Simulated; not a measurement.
**Run report: C2H8ClIn, molecular dynamics (part 1 of 5)**

The run: molecular dynamics of C2H8ClIn. Method and program: RKS BHLYP-D4/def2-SVP.

It belongs to a series of runs on one base structure; here: dynamics from the highest image of the converged band. Figures and captions count atoms from 1; the log counts them from 0 in places.

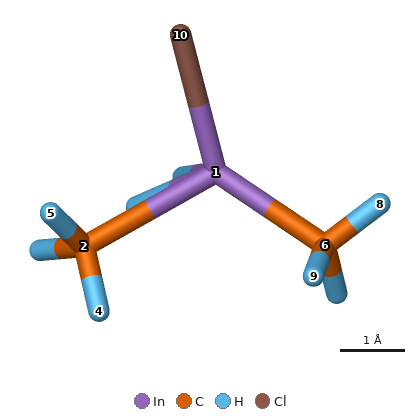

Figure 1. The structure as given in the input (stick view, seen at a tilt; atoms are numbered from 1 in the order of the input). Sticks mark near contacts. Bond lengths as drawn: Cl–In 2.36 Å, C–H 1.09 to 1.10 Å, C–In 2.14 to 2.40 Å and H–In 1.88 to 1.97 Å.

Input
```yaml
crystal:
  periodic: [false, false, false]
  atoms:
    - { symbol: In, position_ang: [0.023286, -0.255913, -0.042697] }
    - { symbol: C, position_ang: [-0.014204, -0.118154, 2.351077] }
    - { symbol: H, position_ang: [-0.440998, -0.814994, 3.083135] }
    - { symbol: H, position_ang: [1.026578, 0.059233, 2.633833] }
    - { symbol: H, position_ang: [-0.595156, 0.80467, 2.435852] }
    - { symbol: C, position_ang: [1.939654, -0.153558, -0.986462] }
    - { symbol: H, position_ang: [2.551175, -0.996499, -0.663377] }
    - { symbol: H, position_ang: [1.811119, -0.185528, -2.068531] }
    - { symbol: H, position_ang: [2.426613, 0.78129, -0.705995] }
    - { symbol: Cl, position_ang: [-1.988429, 0.739213, -0.757418] }
    - { symbol: H, position_ang: [-0.47892, -2.018251, 0.684943] }
    - { symbol: H, position_ang: [-0.331718, -1.308908, 1.469441] }
basis:
  gaussian: { orbitals: def2-SVP }
hamiltonian:
  xc: { name: BHLYP }
  dispersion: d4
md:
  timestep: 0.5
  n_steps: 200
  ensemble: nve
  temperature: 100.0
  initial_velocities: maxwell_boltzmann
  seed: 2722
```

Hardware: 4 threads of Arm Neoverse V1, 24 GiB of memory available, shared host.

Launched with:
```bash
dft run input.yaml --threads 4 --pin off --max-ram 5120MiB --backend cpu --events-out ev --progress --plain --runs-dir out
```

The program's output
```
Engine: dft, aarch64-unknown-linux-gnu
Functional definition: BHLYP
  parameter a = 0.5
  exchange = (1 - a)*b88_x + a*exact_x
  correlation = lyp_c
1302 factors; integrals over basis functions are off by at most 4.0e-4 eV
mean field evaluation 1: about -19883.9664 eV, gradient 5.0e1 eV
mean field evaluation 2: about -19884.5181 eV, gradient 4.6e1 eV
mean field evaluation 4: about -19890.3029 eV, gradient 1.2e0 eV
mean field evaluation 8: about -19890.3553 eV, gradient 5.0e-2 eV
mean field evaluation 16: about -19890.3553 eV, gradient 2.5e-5 eV
mean field -19890.35529836 eV, -730.9570750476 hartree, gradient 2.5e-5 eV, S^2 0.000000; 0 other end points of the search recorded, 0 dependent functions left out
the calculation of the forces begins
reference -19890.35549580 eV, -730.9570823033 hartree; 29, 29 occupied and 83, 83 virtual orbitals, 1302 factors
md step     0: t =     0.00 fs  T =   100.0 K  F+E_penalty+E_count = -19890.66609633 eV  E_kin = 0.129260 eV  conserved = -19890.53683633 eV  (26 SCF iters)
these checks for a lower state are left out or cut short: starts, cluster_reference, orbital_swaps, neighbouring_geometries, increment
1302 factors; integrals over basis functions are off by at most 3.9e-4 eV
mean field -19890.35012110 eV, -730.9568847869 hartree, gradient 1.9e-5 eV, S^2 0.000000; 0 other end points of the search recorded, 0 dependent functions left out
the calculation of the forces begins
reference -19890.35031848 eV, -730.9568920404 hartree; 29, 29 occupied and 83, 83 virtual orbitals, 1302 factors
md step     1: t =     0.50 fs  T =    96.1 K  F+E_penalty+E_count = -19890.66100321 eV  E_kin = 0.124243 eV  conserved = -19890.53675980 eV  (26 SCF iters)
[... from here on the SCF iterations and repeated set-up lines of each step are left out, up to the last step ...]
md step     2: t =     1.00 fs  T =    85.8 K  F+E_penalty+E_count = -19890.64732640 eV  E_kin = 0.110852 eV  conserved = -19890.53647390 eV  (25 SCF iters)
md step     3: t =     1.50 fs  T =    72.4 K  F+E_penalty+E_count = -19890.62964823 eV  E_kin = 0.093579 eV  conserved = -19890.53606961 eV  (25 SCF iters)
md step     4: t =     2.00 fs  T =    60.8 K  F+E_penalty+E_count = -19890.61431657 eV  E_kin = 0.078611 eV  conserved = -19890.53570596 eV  (25 SCF iters)
md step     5: t =     2.50 fs  T =    55.3 K  F+E_penalty+E_count = -19890.60698994 eV  E_kin = 0.071451 eV  conserved = -19890.53553853 eV  (25 SCF iters)
md step     6: t =     3.00 fs  T =    57.7 K  F+E_penalty+E_count = -19890.61027326 eV  E_kin = 0.074639 eV  conserved = -19890.53563426 eV  (25 SCF iters)
md step     7: t =     3.50 fs  T =    67.1 K  F+E_penalty+E_count = -19890.62270483 eV  E_kin = 0.086772 eV  conserved = -19890.53593267 eV  (25 SCF iters)
md step     8: t =     4.00 fs  T =    80.0 K  F+E_penalty+E_count = -19890.63966665 eV  E_kin = 0.103384 eV  conserved = -19890.53628273 eV  (25 SCF iters)
md step     9: t =     4.50 fs  T =    92.2 K  F+E_penalty+E_count = -19890.65567992 eV  E_kin = 0.119154 eV  conserved = -19890.53652638 eV  (25 SCF iters)
md step    10: t =     5.00 fs  T =   100.8 K  F+E_penalty+E_count = -19890.66684966 eV  E_kin = 0.130280 eV  conserved = -19890.53656925 eV  (26 SCF iters)
md step    11: t =     5.50 fs  T =   105.2 K  F+E_penalty+E_count = -19890.67237360 eV  E_kin = 0.135968 eV  conserved = -19890.53640529 eV  (32 SCF iters)
md step    12: t =     6.00 fs  T =   107.2 K  F+E_penalty+E_count = -19890.67471116 eV  E_kin = 0.138614 eV  conserved = -19890.53609756 eV  (32 SCF iters)
md step    13: t =     6.50 fs  T =   110.6 K  F+E_penalty+E_count = -19890.67865860 eV  E_kin = 0.142915 eV  conserved = -19890.53574373 eV  (31 SCF iters)
md step    14: t =     7.00 fs  T =   119.5 K  F+E_penalty+E_count = -19890.68984848 eV  E_kin = 0.154401 eV  conserved = -19890.53544708 eV  (31 SCF iters)
md step    15: t =     7.50 fs  T =   137.6 K  F+E_penalty+E_count = -19890.71313956 eV  E_kin = 0.177840 eV  conserved = -19890.53529946 eV  (31 SCF iters)
md step    16: t =     8.00 fs  T =   167.0 K  F+E_penalty+E_count = -19890.75119527 eV  E_kin = 0.215826 eV  conserved = -19890.53536929 eV  (31 SCF iters)
md step    17: t =     8.50 fs  T =   207.2 K  F+E_penalty+E_count = -19890.80346507 eV  E_kin = 0.267781 eV  conserved = -19890.53568434 eV  (31 SCF iters)
md step    18: t =     9.00 fs  T =   255.0 K  F+E_penalty+E_count = -19890.86584646 eV  E_kin = 0.329643 eV  conserved = -19890.53620308 eV  (27 SCF iters)
md step    19: t =     9.50 fs  T =   305.3 K  F+E_penalty+E_count = -19890.93145640 eV  E_kin = 0.394680 eV  conserved = -19890.53677647 eV  (31 SCF iters, 3 dispersion substeps)
md step    20: t =    10.00 fs  T =   352.7 K  F+E_penalty+E_count = -19890.99301245 eV  E_kin = 0.455873 eV  conserved = -19890.53713988 eV  (31 SCF iters, 3 dispersion substeps)
md step    21: t =    10.50 fs  T =   394.3 K  F+E_penalty+E_count = -19891.04672668 eV  E_kin = 0.509693 eV  conserved = -19890.53703348 eV  (31 SCF iters, 3 dispersion substeps)
md step    22: t =    11.00 fs  T =   432.7 K  F+E_penalty+E_count = -19891.09575507 eV  E_kin = 0.559278 eV  conserved = -19890.53647705 eV  (31 SCF iters, 3 dispersion substeps)
md step    23: t =    11.50 fs  T =   474.6 K  F+E_penalty+E_count = -19891.14936050 eV  E_kin = 0.613438 eV  conserved = -19890.53592268 eV  (31 SCF iters, 3 dispersion substeps)
md step    24: t =    12.00 fs  T =   526.3 K  F+E_penalty+E_count = -19891.21612569 eV  E_kin = 0.680234 eV  conserved = -19890.53589130 eV  (32 SCF iters, 3 dispersion substeps)
md step    25: t =    12.50 fs  T =   588.1 K  F+E_penalty+E_count = -19891.29655435 eV  E_kin = 0.760150 eV  conserved = -19890.53640387 eV  (32 SCF iters, 3 dispersion substeps)
md step    26: t =    13.00 fs  T =   654.3 K  F+E_penalty+E_count = -19891.38279620 eV  E_kin = 0.845782 eV  conserved = -19890.53701387 eV  (32 SCF iters, 3 dispersion substeps)
md step    27: t =    13.50 fs  T =   717.7 K  F+E_penalty+E_count = -19891.46509709 eV  E_kin = 0.927752 eV  conserved = -19890.53734523 eV  (32 SCF iters, 3 dispersion substeps)
md step    28: t =    14.00 fs  T =   773.8 K  F+E_penalty+E_count = -19891.53762334 eV  E_kin = 1.000275 eV  conserved = -19890.53734838 eV  (32 SCF iters, 3 dispersion substeps)
md step    29: t =    14.50 fs  T =   822.0 K  F+E_penalty+E_count = -19891.59964723 eV  E_kin = 1.062489 eV  conserved = -19890.53715837 eV  (32 SCF iters, 3 dispersion substeps)
md step    30: t =    15.00 fs  T =   864.0 K  F+E_penalty+E_count = -19891.65367772 eV  E_kin = 1.116756 eV  conserved = -19890.53692142 eV  (31 SCF iters, 3 dispersion substeps)
md step    31: t =    15.50 fs  T =   902.3 K  F+E_penalty+E_count = -19891.70303225 eV  E_kin = 1.166288 eV  conserved = -19890.53674424 eV  (31 SCF iters, 3 dispersion substeps)
md step    32: t =    16.00 fs  T =   938.7 K  F+E_penalty+E_count = -19891.75006955 eV  E_kin = 1.213361 eV  conserved = -19890.53670807 eV  (31 SCF iters, 3 dispersion substeps)
md step    33: t =    16.50 fs  T =   973.4 K  F+E_penalty+E_count = -19891.79511701 eV  E_kin = 1.258234 eV  conserved = -19890.53688349 eV  (31 SCF iters, 3 dispersion substeps)
md step    34: t =    17.00 fs  T =  1004.4 K  F+E_penalty+E_count = -19891.83551907 eV  E_kin = 1.298269 eV  conserved = -19890.53725014 eV  (31 SCF iters, 3 dispersion substeps)
md step    35: t =    17.50 fs  T =  1027.7 K  F+E_penalty+E_count = -19891.86603401 eV  E_kin = 1.328463 eV  conserved = -19890.53757096 eV  (31 SCF iters, 3 dispersion substeps)
md step    36: t =    18.00 fs  T =  1040.7 K  F+E_penalty+E_count = -19891.88265697 eV  E_kin = 1.345239 eV  conserved = -19890.53741832 eV  (26 SCF iters, 3 dispersion substeps)
md step    37: t =    18.50 fs  T =  1046.2 K  F+E_penalty+E_count = -19891.88891263 eV  E_kin = 1.352357 eV  conserved = -19890.53655571 eV  (30 SCF iters, 3 dispersion substeps)
md step    38: t =    19.00 fs  T =  1054.5 K  F+E_penalty+E_count = -19891.89855019 eV  E_kin = 1.363047 eV  conserved = -19890.53550275 eV  (31 SCF iters, 3 dispersion substeps)
md step    39: t =    19.50 fs  T =  1076.8 K  F+E_penalty+E_count = -19891.92715860 eV  E_kin = 1.391809 eV  conserved = -19890.53534915 eV  (32 SCF iters, 3 dispersion substeps)
md step    40: t =    20.00 fs  T =  1114.1 K  F+E_penalty+E_count = -19891.97658762 eV  E_kin = 1.440145 eV  conserved = -19890.53644254 eV  (32 SCF iters, 3 dispersion substeps)
md step    41: t =    20.50 fs  T =  1154.6 K  F+E_penalty+E_count = -19892.03027855 eV  E_kin = 1.492447 eV  conserved = -19890.53783155 eV  (31 SCF iters, 3 dispersion substeps)
md step    42: t =    21.00 fs  T =  1182.4 K  F+E_penalty+E_count = -19892.06681000 eV  E_kin = 1.528362 eV  conserved = -19890.53844811 eV  (31 SCF iters, 3 dispersion substeps)
md step    43: t =    21.50 fs  T =  1189.7 K  F+E_penalty+E_count = -19892.07584409 eV  E_kin = 1.537762 eV  conserved = -19890.53808198 eV  (31 SCF iters, 3 dispersion substeps)
md step    44: t =    22.00 fs  T =  1179.8 K  F+E_penalty+E_count = -19892.06217895 eV  E_kin = 1.525030 eV  conserved = -19890.53714933 eV  (31 SCF iters, 3 dispersion substeps)
md step    45: t =    22.50 fs  T =  1163.3 K  F+E_penalty+E_count = -19892.03984264 eV  E_kin = 1.503678 eV  conserved = -19890.53616489 eV  (32 SCF iters, 3 dispersion substeps)
md step    46: t =    23.00 fs  T =  1151.5 K  F+E_penalty+E_count = -19892.02388659 eV  E_kin = 1.488391 eV  conserved = -19890.53549560 eV  (32 SCF iters, 3 dispersion substeps)
md step    47: t =    23.50 fs  T =  1152.1 K  F+E_penalty+E_count = -19892.02450335 eV  E_kin = 1.489152 eV  conserved = -19890.53535119 eV  (25 SCF iters, 3 dispersion substeps)
md step    48: t =    24.00 fs  T =  1166.7 K  F+E_penalty+E_count = -19892.04393067 eV  E_kin = 1.508115 eV  conserved = -19890.53581614 eV  (24 SCF iters, 3 dispersion substeps)
md step    49: t =    24.50 fs  T =  1190.1 K  F+E_penalty+E_count = -19892.07509034 eV  E_kin = 1.538324 eV  conserved = -19890.53676617 eV  (31 SCF iters, 3 dispersion substeps)
md step    50: t =    25.00 fs  T =  1211.3 K  F+E_penalty+E_count = -19892.10345504 eV  E_kin = 1.565690 eV  conserved = -19890.53776484 eV  (31 SCF iters, 3 dispersion substeps)
md step    51: t =    25.50 fs  T =  1219.2 K  F+E_penalty+E_count = -19892.11410640 eV  E_kin = 1.575945 eV  conserved = -19890.53816140 eV  (24 SCF iters, 3 dispersion substeps)
md step    52: t =    26.00 fs  T =  1210.1 K  F+E_penalty+E_count = -19892.10174910 eV  E_kin = 1.564219 eV  conserved = -19890.53753001 eV  (24 SCF iters, 3 dispersion substeps)
md step    53: t =    26.50 fs  T =  1191.5 K  F+E_penalty+E_count = -19892.07646132 eV  E_kin = 1.540169 eV  conserved = -19890.53629217 eV  (24 SCF iters, 3 dispersion substeps)
md step    54: t =    27.00 fs  T =  1176.8 K  F+E_penalty+E_count = -19892.05672652 eV  E_kin = 1.521106 eV  conserved = -19890.53562070 eV  (28 SCF iters, 3 dispersion substeps)
md step    55: t =    27.50 fs  T =  1173.1 K  F+E_penalty+E_count = -19892.05249209 eV  E_kin = 1.516392 eV  conserved = -19890.53609999 eV  (26 SCF iters, 3 dispersion substeps)
md step    56: t =    28.00 fs  T =  1175.9 K  F+E_penalty+E_count = -19892.05692928 eV  E_kin = 1.519947 eV  conserved = -19890.53698232 eV  (24 SCF iters, 3 dispersion substeps)
md step    57: t =    28.50 fs  T =  1175.5 K  F+E_penalty+E_count = -19892.05675628 eV  E_kin = 1.519459 eV  conserved = -19890.53729692 eV  (25 SCF iters, 3 dispersion substeps)
md step    58: t =    29.00 fs  T =  1167.9 K  F+E_penalty+E_count = -19892.04645953 eV  E_kin = 1.509565 eV  conserved = -19890.53689421 eV  (24 SCF iters, 3 dispersion substeps)
md step    59: t =    29.50 fs  T =  1156.7 K  F+E_penalty+E_count = -19892.03136249 eV  E_kin = 1.495140 eV  conserved = -19890.53622203 eV  (25 SCF iters, 3 dispersion substeps)
md step    60: t =    30.00 fs  T =  1149.3 K  F+E_penalty+E_count = -19892.02137887 eV  E_kin = 1.485638 eV  conserved = -19890.53574069 eV  (25 SCF iters, 3 dispersion substeps)
md step    61: t =    30.50 fs  T =  1151.3 K  F+E_penalty+E_count = -19892.02380034 eV  E_kin = 1.488134 eV  conserved = -19890.53566625 eV  (25 SCF iters, 3 dispersion substeps)
md step    62: t =    31.00 fs  T =  1163.3 K  F+E_penalty+E_count = -19892.03971708 eV  E_kin = 1.503709 eV  conserved = -19890.53600770 eV  (25 SCF iters, 3 dispersion substeps)
md step    63: t =    31.50 fs  T =  1181.5 K  F+E_penalty+E_count = -19892.06389050 eV  E_kin = 1.527222 eV  conserved = -19890.53666838 eV  (26 SCF iters, 3 dispersion substeps)
md step    64: t =    32.00 fs  T =  1198.2 K  F+E_penalty+E_count = -19892.08622593 eV  E_kin = 1.548781 eV  conserved = -19890.53744470 eV  (25 SCF iters, 3 dispersion substeps)
md step    65: t =    32.50 fs  T =  1204.6 K  F+E_penalty+E_count = -19892.09500090 eV  E_kin = 1.557033 eV  conserved = -19890.53796837 eV  (26 SCF iters, 3 dispersion substeps)
md step    66: t =    33.00 fs  T =  1195.3 K  F+E_penalty+E_count = -19892.08286312 eV  E_kin = 1.545089 eV  conserved = -19890.53777391 eV  (26 SCF iters, 3 dispersion substeps)
md step    67: t =    33.50 fs  T =  1173.8 K  F+E_penalty+E_count = -19892.05387989 eV  E_kin = 1.517210 eV  conserved = -19890.53667015 eV  (24 SCF iters, 3 dispersion substeps)
md step    68: t =    34.00 fs  T =  1152.9 K  F+E_penalty+E_count = -19892.02556792 eV  E_kin = 1.490275 eV  conserved = -19890.53529282 eV  (24 SCF iters, 3 dispersion substeps)
md step    69: t =    34.50 fs  T =  1147.9 K  F+E_penalty+E_count = -19892.01866207 eV  E_kin = 1.483770 eV  conserved = -19890.53489160 eV  (26 SCF iters, 3 dispersion substeps)
md step    70: t =    35.00 fs  T =  1162.9 K  F+E_penalty+E_count = -19892.03903728 eV  E_kin = 1.503111 eV  conserved = -19890.53592658 eV  (26 SCF iters, 3 dispersion substeps)
md step    71: t =    35.50 fs  T =  1186.7 K  F+E_penalty+E_count = -19892.07131458 eV  E_kin = 1.533895 eV  conserved = -19890.53741917 eV  (26 SCF iters, 3 dispersion substeps)
md step    72: t =    36.00 fs  T =  1202.6 K  F+E_penalty+E_count = -19892.09268114 eV  E_kin = 1.554479 eV  conserved = -19890.53820190 eV  (25 SCF iters, 3 dispersion substeps)
md step    73: t =    36.50 fs  T =  1200.9 K  F+E_penalty+E_count = -19892.09022729 eV  E_kin = 1.552221 eV  conserved = -19890.53800609 eV  (25 SCF iters, 3 dispersion substeps)
md step    74: t =    37.00 fs  T =  1182.7 K  F+E_penalty+E_count = -19892.06595053 eV  E_kin = 1.528714 eV  conserved = -19890.53723607 eV  (25 SCF iters, 3 dispersion substeps)
md step    75: t =    37.50 fs  T =  1156.5 K  F+E_penalty+E_count = -19892.03124298 eV  E_kin = 1.494855 eV  conserved = -19890.53638753 eV  (25 SCF iters, 3 dispersion substeps)
md step    76: t =    38.00 fs  T =  1132.1 K  F+E_penalty+E_count = -19891.99917443 eV  E_kin = 1.463385 eV  conserved = -19890.53578898 eV  (26 SCF iters, 3 dispersion substeps)
md step    77: t =    38.50 fs  T =  1116.7 K  F+E_penalty+E_count = -19891.97910249 eV  E_kin = 1.443496 eV  conserved = -19890.53560678 eV  (27 SCF iters, 3 dispersion substeps)
md step    78: t =    39.00 fs  T =  1112.5 K  F+E_penalty+E_count = -19891.97394363 eV  E_kin = 1.438052 eV  conserved = -19890.53589193 eV  (25 SCF iters, 3 dispersion substeps)
md step    79: t =    39.50 fs  T =  1116.2 K  F+E_penalty+E_count = -19891.97935994 eV  E_kin = 1.442822 eV  conserved = -19890.53653815 eV  (25 SCF iters, 3 dispersion substeps)
md step    80: t =    40.00 fs  T =  1120.5 K  F+E_penalty+E_count = -19891.98560601 eV  E_kin = 1.448407 eV  conserved = -19890.53719912 eV  (24 SCF iters, 3 dispersion substeps)
md step    81: t =    40.50 fs  T =  1118.6 K  F+E_penalty+E_count = -19891.98319727 eV  E_kin = 1.445850 eV  conserved = -19890.53734686 eV  (31 SCF iters, 3 dispersion substeps)
md step    82: t =    41.00 fs  T =  1109.5 K  F+E_penalty+E_count = -19891.97082457 eV  E_kin = 1.434131 eV  conserved = -19890.53669315 eV  (25 SCF iters, 3 dispersion substeps)
md step    83: t =    41.50 fs  T =  1101.0 K  F+E_penalty+E_count = -19891.95888013 eV  E_kin = 1.423105 eV  conserved = -19890.53577514 eV  (25 SCF iters, 3 dispersion substeps)
md step    84: t =    42.00 fs  T =  1102.6 K  F+E_penalty+E_count = -19891.96091880 eV  E_kin = 1.425237 eV  conserved = -19890.53568191 eV  (25 SCF iters, 3 dispersion substeps)
md step    85: t =    42.50 fs  T =  1115.2 K  F+E_penalty+E_count = -19891.97818206 eV  E_kin = 1.441523 eV  conserved = -19890.53665895 eV  (25 SCF iters, 3 dispersion substeps)
md step    86: t =    43.00 fs  T =  1128.4 K  F+E_penalty+E_count = -19891.99629565 eV  E_kin = 1.458607 eV  conserved = -19890.53768886 eV  (32 SCF iters, 3 dispersion substeps)
md step    87: t =    43.50 fs  T =  1130.9 K  F+E_penalty+E_count = -19891.99957574 eV  E_kin = 1.461745 eV  conserved = -19890.53783091 eV  (32 SCF iters, 3 dispersion substeps)
md step    88: t =    44.00 fs  T =  1120.2 K  F+E_penalty+E_count = -19891.98502755 eV  E_kin = 1.447914 eV  conserved = -19890.53711369 eV  (32 SCF iters, 3 dispersion substeps)
md step    89: t =    44.50 fs  T =  1103.7 K  F+E_penalty+E_count = -19891.96280384 eV  E_kin = 1.426666 eV  conserved = -19890.53613785 eV  (25 SCF iters, 3 dispersion substeps)
md step    90: t =    45.00 fs  T =  1092.5 K  F+E_penalty+E_count = -19891.94756876 eV  E_kin = 1.412113 eV  conserved = -19890.53545537 eV  (25 SCF iters, 3 dispersion substeps)
md step    91: t =    45.50 fs  T =  1094.3 K  F+E_penalty+E_count = -19891.94985088 eV  E_kin = 1.414522 eV  conserved = -19890.53532904 eV  (25 SCF iters, 3 dispersion substeps)
md step    92: t =    46.00 fs  T =  1110.8 K  F+E_penalty+E_count = -19891.97163999 eV  E_kin = 1.435871 eV  conserved = -19890.53576904 eV  (25 SCF iters, 3 dispersion substeps)
md step    93: t =    46.50 fs  T =  1136.8 K  F+E_penalty+E_count = -19892.00606047 eV  E_kin = 1.469437 eV  conserved = -19890.53662338 eV  (25 SCF iters, 3 dispersion substeps)
md step    94: t =    47.00 fs  T =  1162.1 K  F+E_penalty+E_count = -19892.03978184 eV  E_kin = 1.502185 eV  conserved = -19890.53759688 eV  (32 SCF iters, 3 dispersion substeps)
md step    95: t =    47.50 fs  T =  1175.7 K  F+E_penalty+E_count = -19892.05790276 eV  E_kin = 1.519675 eV  conserved = -19890.53822776 eV  (31 SCF iters, 3 dispersion substeps)
md step    96: t =    48.00 fs  T =  1170.8 K  F+E_penalty+E_count = -19892.05139861 eV  E_kin = 1.513401 eV  conserved = -19890.53799744 eV  (31 SCF iters, 3 dispersion substeps)
md step    97: t =    48.50 fs  T =  1151.2 K  F+E_penalty+E_count = -19892.02477789 eV  E_kin = 1.487987 eV  conserved = -19890.53679065 eV  (25 SCF iters, 3 dispersion substeps)
md step    98: t =    49.00 fs  T =  1130.6 K  F+E_penalty+E_count = -19891.99688879 eV  E_kin = 1.461477 eV  conserved = -19890.53541194 eV  (25 SCF iters, 3 dispersion substeps)
md step    99: t =    49.50 fs  T =  1124.4 K  F+E_penalty+E_count = -19891.98843136 eV  E_kin = 1.453350 eV  conserved = -19890.53508167 eV  (25 SCF iters, 3 dispersion substeps)
md step   100: t =    50.00 fs  T =  1136.1 K  F+E_penalty+E_count = -19892.00448930 eV  E_kin = 1.468516 eV  conserved = -19890.53597307 eV  (25 SCF iters, 3 dispersion substeps)
md step   101: t =    50.50 fs  T =  1156.6 K  F+E_penalty+E_count = -19892.03200251 eV  E_kin = 1.494964 eV  conserved = -19890.53703823 eV  (32 SCF iters, 3 dispersion substeps)
md step   102: t =    51.00 fs  T =  1173.7 K  F+E_penalty+E_count = -19892.05449739 eV  E_kin = 1.517084 eV  conserved = -19890.53741297 eV  (31 SCF iters, 3 dispersion substeps)
md step   103: t =    51.50 fs  T =  1182.2 K  F+E_penalty+E_count = -19892.06520174 eV  E_kin = 1.528084 eV  conserved = -19890.53711750 eV  (31 SCF iters, 3 dispersion substeps)
md step   104: t =    52.00 fs  T =  1184.5 K  F+E_penalty+E_count = -19892.06773174 eV  E_kin = 1.531135 eV  conserved = -19890.53659702 eV  (31 SCF iters, 3 dispersion substeps)
md step   105: t =    52.50 fs  T =  1186.4 K  F+E_penalty+E_count = -19892.06977047 eV  E_kin = 1.533562 eV  conserved = -19890.53620829 eV  (32 SCF iters, 3 dispersion substeps)
```

The BHLYP-D4/def2-SVP dynamics run behind this (12 atoms in its input) took 6.2 min on 4 threads of Arm Neoverse V1. The machine was shared with other jobs. The program was a development build.
